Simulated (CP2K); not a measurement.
**Near-edge X-ray absorption of vinylacetonitrile by TDDFT**

Where do the core excitations of vinylacetonitrile lie (C K edge), and which settings decide that?

Program: CP2K 2026.2. Level of theory: linear-response TDDFT with core-valence separation, all-electron GAPW. Results are calculated unless marked as measured.

## Step 1: The starting structure

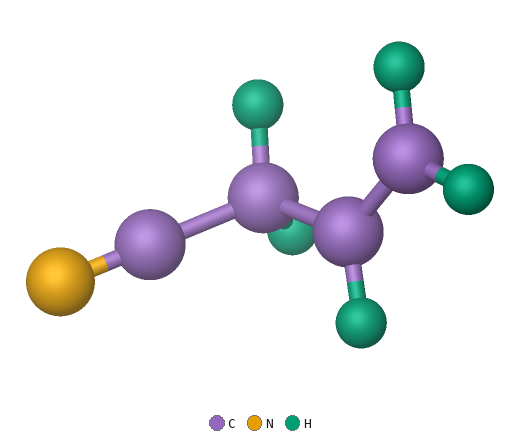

Start, viewed tilted; carbon purple, nitrogen orange, hydrogen teal.

Bond lengths: C1–C2 1.340 Å, C2–C3 1.504 Å, C3–C4 1.471 Å, C4–N5 1.161 Å, C1–H6 1.087 Å, C1–H7 1.086 Å, C2–H8 1.089 Å, C3–H9 1.096 Å, C3–H10 1.096 Å. Angles: C1–C2–C3 124.6°, C1–C2–H8 118.7°, C3–C2–H8 116.8°, C2–C1–H6 120.7°, C2–C1–H7 122.1°, H6–C1–H7 117.2°, C2–C3–C4 110.8°, C2–C3–H9 108.7°, C2–C3–H10 110.9°, C4–C3–H9 109.7°, C4–C3–H10 109.6°, H9–C3–H10 107.0°, C3–C4–N5 179.2°.

## Step 2: Relaxing the start structure

The start structure is a rough guess, built from the bonding pattern.

The input, run.inp:

```
&GLOBAL
  PROJECT mol
  RUN_TYPE GEO_OPT
  PRINT_LEVEL LOW
  PREFERRED_DIAG_LIBRARY SCALAPACK
&END GLOBAL
&MOTION
  &GEO_OPT
    OPTIMIZER BFGS
    MAX_ITER 60
    MAX_FORCE 6.0E-4
    MAX_DR 6.0E-3
    RMS_DR 3.0E-3
  &END GEO_OPT
&END MOTION
&FORCE_EVAL
  &DFT
    BASIS_SET_FILE_NAME BASIS_MOLOPT_UZH
    POTENTIAL_FILE_NAME POTENTIAL_UZH
    CHARGE 0
    &MGRID
      CUTOFF 320
      REL_CUTOFF 40
    &END MGRID
    &SCF
      EPS_SCF 1.0E-6
      MAX_SCF 60
    &END SCF
    &XC
      &XC_FUNCTIONAL PBE
      &END XC_FUNCTIONAL
    &END XC
  &END DFT
  &SUBSYS
    &CELL
      ABC 12 12 12
      PERIODIC XYZ
    &END CELL
    &TOPOLOGY
      &CENTER_COORDINATES
      &END CENTER_COORDINATES
    &END TOPOLOGY
    &COORD
      C    -1.473500   -0.819100   -0.040500
      C    -0.355100   -0.270300   -0.534400
      C     0.879700    0.022900    0.272900
      C     1.215200    1.453900    0.215200
      N     1.495100    2.580100    0.170600
      H    -2.329800   -1.005500   -0.683100
      H    -1.569800   -1.091100    1.006500
      H    -0.318900   -0.021100   -1.594300
      H     1.710500   -0.567100   -0.130200
      H     0.746600   -0.282500    1.317100
    &END COORD
    &KIND C
      BASIS_SET TZV2P-MOLOPT-PBE-GTH-q4
      POTENTIAL GTH-PBE-q4
    &END KIND
    &KIND N
      BASIS_SET TZV2P-MOLOPT-PBE-GTH-q5
      POTENTIAL GTH-PBE-q5
    &END KIND
    &KIND H
      BASIS_SET TZV2P-MOLOPT-PBE-GTH-q1
      POTENTIAL GTH-PBE-q1
    &END KIND
  &END SUBSYS
&END FORCE_EVAL
```

On the command line:

```console
$ OMP_NUM_THREADS=2 cp2k.psmp -i run.inp -o run.out
```

Numbers of over 12 decimals in the logs are rounded to 6 here.

The log of the run:

```text
 [... set-up and first SCF ...]
    18 DIIS/Diag.  0.10E-05    0.8     0.00000081       -35.6193404548 -6.47E-13
  *** SCF run converged in    18 steps ***
  Electronic density on regular grids:        -25.9999999999        0.0000000001
  Core density on regular grids:               25.9999999981       -0.0000000019
  Total charge density on r-space grids:       -0.0000000018
  Total charge density g-space grids:          -0.0000000018
  Overlap energy of the core charge distribution:               8.59422e-06
[...]
Total charge density on r-space grids:       -0.0000000017
  Total charge density g-space grids:          -0.0000000017
  Overlap energy of the core charge distribution:               8.12613e-06
  Self energy of the core charge distribution:                -85.205894
  Core Hamiltonian energy:                                     26.192842
  Hartree energy:                                              34.539201
  Exchange-correlation energy:                                -11.146105
  Total energy:                                               -35.619948
 ENERGY| Total FORCE_EVAL ( QS ) energy [hartree]            -35.619948
```

The job ended after 78 s (2 threads of Arm Neoverse V1, shared host; peak memory 0.97 GiB; 2.4 min of CPU time).

The optimisation converged. Bond lengths (Å): C1–C2 1.334, C2–C3 1.513, C3–C4 1.464, C4–N5 1.164, C–H 1.090 to 1.103.

## Step 3: C K edge, PBEh(45%), aug-cc-pVDZ

One atom of each bonding pattern is excited: C1 (bonded to C and 2 H), C2 (bonded to 2 C and H), C3 (bonded to 2 C and 2 H) and C4 (bonded to C and N).

The input, run.inp:

```
&GLOBAL
  PROJECT mol
  RUN_TYPE ENERGY
  PRINT_LEVEL LOW
  PREFERRED_DIAG_LIBRARY SCALAPACK
&END GLOBAL
&FORCE_EVAL
  &DFT
    BASIS_SET_FILE_NAME EMSL_BASIS_SETS
    POTENTIAL_FILE_NAME POTENTIAL
    AUTO_BASIS RI_XAS MEDIUM
    CHARGE 0
    &MGRID
      CUTOFF 300
      REL_CUTOFF 50
      NGRIDS 5
    &END MGRID
    &QS
      METHOD GAPW
    &END QS
    &POISSON
      PERIODIC NONE
      PSOLVER WAVELET
    &END POISSON
    &SCF
      SCF_GUESS ATOMIC
      EPS_SCF 1.0E-07
      MAX_SCF 60
    &END SCF
    &XC
      &XC_FUNCTIONAL
        &HYB_GGA_XC_PBEH
          _BETA 0.45
        &END HYB_GGA_XC_PBEH
      &END XC_FUNCTIONAL
      &HF
        FRACTION 0.45
        &MEMORY
          MAX_MEMORY 4800
        &END MEMORY
      &END HF
    &END XC
    &XAS_TDP
      &DONOR_STATES
        DEFINE_EXCITED BY_INDEX
        ATOM_LIST 1 2 3 4
        STATE_TYPES 1s 1s 1s 1s
        N_SEARCH 5
        LOCALIZE
      &END DONOR_STATES
      TAMM_DANCOFF T
      N_EXCITED 30
      GRID C 150 200
      &KERNEL
        RI_REGION 3
        &XC_FUNCTIONAL
          &HYB_GGA_XC_PBEH
            _BETA 0.45
          &END HYB_GGA_XC_PBEH
        &END XC_FUNCTIONAL
        &EXACT_EXCHANGE
          FRACTION 0.45
        &END EXACT_EXCHANGE
      &END KERNEL
    &END XAS_TDP
    &LOCALIZE
    &END LOCALIZE
  &END DFT
  &SUBSYS
    &CELL
      ABC 13 13 13
      PERIODIC NONE
    &END CELL
    &TOPOLOGY
      &CENTER_COORDINATES
      &END CENTER_COORDINATES
    &END TOPOLOGY
    &COORD
      C    -1.480406   -0.817722   -0.042727
      C    -0.371817   -0.271181   -0.545114
      C     0.871479    0.022144    0.266015
      C     1.237566    1.439144    0.223940
      N     1.513167    2.569155    0.172911
      H    -2.343921   -1.018615   -0.676349
      H    -1.566824   -1.082402    1.012753
      H    -0.319433   -0.006518   -1.603361
      H     1.727888   -0.554616   -0.122845
      H     0.732301   -0.279389    1.314778
    &END COORD
    &KIND C
      BASIS_SET aug-cc-pVDZ
      POTENTIAL ALL
    &END KIND
    &KIND N
      BASIS_SET aug-cc-pVDZ
      POTENTIAL ALL
    &END KIND
    &KIND H
      BASIS_SET aug-cc-pVDZ
      POTENTIAL ALL
    &END KIND
  &END SUBSYS
&END FORCE_EVAL
```

The log of the run:

```text
[banner, memory and clock lines left out]
 [... set-up lines ...]
 [... banner ...]
 TOTAL NUMBERS AND MAXIMUM NUMBERS
  Total number of            - Atomic kinds:                                   3
                             - Atoms:                                         10
                             - Shell sets:                                    65
                             - Shells:                                        70
                             - Primitive Cartesian functions:                120
                             - Cartesian basis functions:                    170
                             - Spherical basis functions:                    160
  Maximum angular momentum of the orbital basis functions:                     2
 SCF PARAMETERS         Density guess:                                    ATOMIC
                        max_scf:                                              60
                        max_scf_history:                                       0
                        max_diis:                                              4
                        eps_scf:                                        1.00E-07
                        eps_scf_history:                                0.00E+00
                        eps_diis:                                       1.00E-01
                        eps_eigval:                                     1.00E-05
                        level_shift [a.u.]:                             0.000000
                        Mixing method:                           DIRECT_P_MIXING
                        No outer SCF
 Extrapolation method: initial_guess
 Number of electrons:                                                         36
 Number of occupied orbitals:                                                 18
 Number of molecular orbitals:                                                18
 Number of orbital functions:                                                160
 Number of independent orbital functions:                                    160
 SCF WAVEFUNCTION OPTIMIZATION
  Step     Update method      Time    Convergence         Total energy    Change
     1 P_Mix/Diag. 0.40E+00    9.5     0.67251016      -211.0251903342 -2.11E+02
     2 P_Mix/Diag. 0.40E+00    2.3     0.46613408      -210.4107184991  6.14E-01
     3 P_Mix/Diag. 0.40E+00    2.2     0.25201524      -210.1511014061  2.60E-01
     4 P_Mix/Diag. 0.40E+00    2.2     0.16306276      -210.0369163625  1.14E-01
     5 P_Mix/Diag. 0.40E+00    2.2     0.10135779      -209.9838825015  5.30E-02
     6 P_Mix/Diag. 0.40E+00    2.2     0.06477240      -209.9578110514  2.61E-02
     7 DIIS/Diag.  0.45E-02    2.2     0.05769194      -209.9443096707  1.35E-02
     8 DIIS/Diag.  0.81E-03    2.2     0.00084300      -209.9272838442  1.70E-02
     9 DIIS/Diag.  0.29E-03    2.2     0.00040389      -209.9272847840 -9.40E-07
    10 DIIS/Diag.  0.35E-03    2.2     0.00030050      -209.9272848396 -5.56E-08
    11 DIIS/Diag.  0.18E-03    2.2     0.00011412      -209.9272848859 -4.63E-08
    12 DIIS/Diag.  0.27E-04    2.2     0.00002215      -209.9272848960 -1.00E-08
    13 DIIS/Diag.  0.68E-05    2.2     0.00000254      -209.9272848964 -3.98E-10
    14 DIIS/Diag.  0.89E-06    2.2     0.00000092      -209.9272848964 -1.42E-11
    15 DIIS/Diag.  0.55E-06    2.2     0.00000062      -209.9272848964 -1.51E-12
    16 DIIS/Diag.  0.49E-06    2.3     0.00000023      -209.9272848964 -3.98E-13
    17 DIIS/Diag.  0.45E-06    2.2     0.00000014      -209.9272848964 -5.68E-14
    18 DIIS/Diag.  0.13E-06    2.2     0.00000001      -209.9272848964  2.84E-14
  *** SCF run converged in    18 steps ***
  Electronic density on regular grids:        -26.6678542088        9.3321457912
  Core density on regular grids:               36.0000000000       -0.0000000000
  Hard and soft densities (Lebedev):         -179.0015270411     -169.6693809439
  Total Rho_soft + Rho1_hard - Rho1_soft      -36.0000003060
  Total charge density (r-space):              -0.0000003060
  Total Rho_soft + Rho0_soft (g-space):        -0.0000003574
  Overlap energy of the core charge distribution:               3.16963e-05
  Self energy of the core charge distribution:               -171.302933
  Core Hamiltonian energy:                                    -34.630052
  Hartree energy:                                              67.150161
  Exchange-correlation energy:                                 -6.829855
  Hartree-Fock Exchange energy:                               -13.050788
  GAPW| Exc from hard and soft atomic rho1:                   -10.233422
  GAPW| local Eh = 1 center integrals:                        -41.030428
  Total energy:                                              -209.927285
  !===========================================================================!
  !                              XAS TDP                                      !
  !    Starting TDDFPT driven X-rays absorption spectroscopy calculations     !
  !===========================================================================!
  # Create and initialize the XAS_TDP environment
 LOCALIZE| The spread relative to a set of orbitals is computed
 LOCALIZE| Orbitals to be localized: Those with index between          1 and        5
 LOCALIZE| Spread defined by the Berry phase operator
 LOCALIZE| Optimal unitary transformation generated by Jacobi algorithm
  XAS_TDP| Reference calculation: Restricted Closed-Shell Kohn-Sham
  XAS_TDP| Tamm-Dancoff Approximation (TDA): On
  XAS_TDP| Transition Dipole Representation: VELOCITY
  XAS_TDP| EPS_PGF_XAS: 1.0E-05 (= EPS_PGF_ORB)
  XAS_TDP| EPS_FILTER: 1.0E-10
  XAS_TDP| Radial Grid(s) Info: Kind,  na,  nr
                                   C, 150, 200
  XAS_TDP| RI Region's Radius:  3.00 Ang
  XAS_TDP| XC Kernel Functional(s) used for the kernel:
 [... set-up lines ...]
  XAS_TDP| Exact Exchange Kernel: Yes
  EXACT_EXCHANGE| Scale: 0.450
  EXACT_EXCHANGE| Potential : Coulomb
  EXACT_EXCHANGE| EPS_SCREENING: 1.0E-08
  XAS_TDP| Overlap matrix occupation:  1.00
  # Localizing core orbitals for better identification
    Spread Functional     sum_in -w_i ln(|z_in|^2)    sum_in w_i(1-|z_in|^2)
                          sum_in w_i(1-|z_in|^2)/n
    Initial Spread (Berry) :                 0.4827068043        0.4821891225
                                             0.0964378245
    Localization by iterative Jacobi rotation
    Localization  for spin   1 converged in      2 iterations
    Spread Functional     sum_in -w_i ln(|z_in|^2)    sum_in w_i(1-|z_in|^2)
                          sum_in w_i(1-|z_in|^2)/n
    Total Spread (Berry) :                   0.4646354576        0.4641584031
                                             0.0928316806
  # Diagonalize localized MOs wrt the KS matrix in the subspace of each excited
    atom for better donor state identification.
  # Assign the relevant subset of the    5  lowest energy MOs to excited atoms
                    Associated    Associated        Distance to   MO spread (Ang^2)
  Spin  MO index    atom index     atom kind    MO center (Ang)   -w_i ln(|z_ij|^2)
     1         2             3             C          6.941E-05           2.756E-02
     1         3             4             C          3.490E-05           2.758E-02
     1         4             2             C          1.253E-05           2.756E-02
     1         5             1             C          3.576E-06           2.757E-02
  # Integrating the xc kernel on the atomic grids ...
      Excited atom, natoms in RI_REGION:
                 1                    7
                 2                    9
                 3                    9
                 4                    7
  # Computing the RI 3-center Coulomb integrals ...
  # Computing the RI 3-center Exchange integrals for batch    1(/   2) of 2 atoms of kind: C
  # Start of calculations for donor state of type 1s for atom   2 of kind C
    The following localized MO(s) have been associated with the donor state(s)
    based on the overlap with the components of a minimal STO basis:
                                             Spin   MO index     overlap(sum)
                                                1          4          0.98741
    The next best overlap for spin 1 is 0.00000 for MO with index    1
    Mulliken population analysis retricted to the associated MO(s) yields:
                                                  Spin  MO index     charge
                                                     1         4      0.987
    Calculations done:
    First singlet XAS excitation energy (eV):                281.347888
  # Start of calculations for donor state of type 1s for atom   3 of kind C
    The following localized MO(s) have been associated with the donor state(s)
    based on the overlap with the components of a minimal STO basis:
                                             Spin   MO index     overlap(sum)
                                                1          2          0.98925
    The next best overlap for spin 1 is 0.00000 for MO with index    1
    Mulliken population analysis retricted to the associated MO(s) yields:
                                                  Spin  MO index     charge
                                                     1         2      0.989
    Calculations done:
    First singlet XAS excitation energy (eV):                284.621060
  # Computing the RI 3-center Exchange integrals for batch    2(/   2) of 2 atoms of kind: C
  # Start of calculations for donor state of type 1s for atom   1 of kind C
    The following localized MO(s) have been associated with the donor state(s)
    based on the overlap with the components of a minimal STO basis:
                                             Spin   MO index     overlap(sum)
                                                1          5          0.98799
    The next best overlap for spin 1 is 0.00000 for MO with index    1
    Mulliken population analysis retricted to the associated MO(s) yields:
                                                  Spin  MO index     charge
                                                     1         5      0.987
    Calculations done:
    First singlet XAS excitation energy (eV):                280.963660
  # Start of calculations for donor state of type 1s for atom   4 of kind C
    The following localized MO(s) have been associated with the donor state(s)
    based on the overlap with the components of a minimal STO basis:
                                             Spin   MO index     overlap(sum)
                                                1          3          0.99547
    The next best overlap for spin 1 is 0.00000 for MO with index    1
    Mulliken population analysis retricted to the associated MO(s) yields:
                                                  Spin  MO index     charge
                                                     1         3      0.996
    Calculations done:
    First singlet XAS excitation energy (eV):                282.544266
  !===========================================================================!
  !     End of TDDFPT driven X-rays absorption spectroscopy calculations      !
  !===========================================================================!
 ENERGY| Total FORCE_EVAL ( QS ) energy [hartree]           -209.927285
```

The job ended after 63 s (2 threads; peak memory 1.6 GiB).

160 basis functions. The leading line of an atom is its first one with 35 % of the strongest within 2.5 eV of its lowest line over the strength cut. The first lines with a strength over 0.0015, states within 0.01 eV together:

```tsv
atom	energy (eV)	states	strength, one atom
C1 (bonded to C and 2 H)	280.96	1	0.0514
	284.28	1	0.0064
	284.67	1	0.0190
	285.74	1	0.0033
	285.85	1	0.0040
	285.97	1	0.0037
	286.56	1	0.0028
C2 (bonded to 2 C and H)	281.35	1	0.0535
	284.75	1	0.0110
	285.27	1	0.0121
	285.60	1	0.0082
	286.85	1	0.0015
	286.91	1	0.0015
	287.40	1	0.0040
C3 (bonded to 2 C and 2 H)	284.62	1	0.0024
	285.17	1	0.0083
	285.22	1	0.0148
	286.27	1	0.0078
	286.59	1	0.0118
	286.87	1	0.0134
	287.13	1	0.0114
C4 (bonded to C and N)	282.54	1	0.0540
	282.63	1	0.0567
	285.20	1	0.0017
	285.35	1	0.0040
	287.17	1	0.0029
	287.30	1	0.0049
	287.57	1	0.0042
```

On this uncorrected scale the thresholds (GW2X ionisation energy less its shift, from the run below) lie at C1 286.5, C2 286.9, C3 287.6 and C4 287.3 eV; lines above them are discretised continuum.

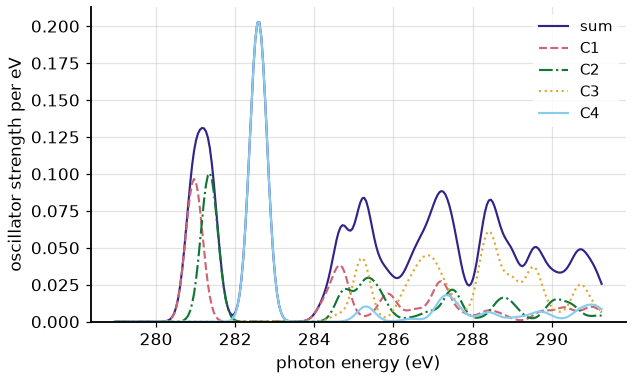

The C K spectrum of all atoms, Gaussian full width 0.5 eV.

(Continued in part 2 of 3.)

[Banner, clock and machine lines of the logs are left out without a mark of their own.]

[Logs are printed without paths, hosts, clocks, repeated set-up lines and the standing remarks that a program may print on its own settings, such as how far it seeks lower states.]

[Hosts, paths, dates, database ids (printed as entryN), source tags and the programs' standing remarks are cut or masked in the printed files.]
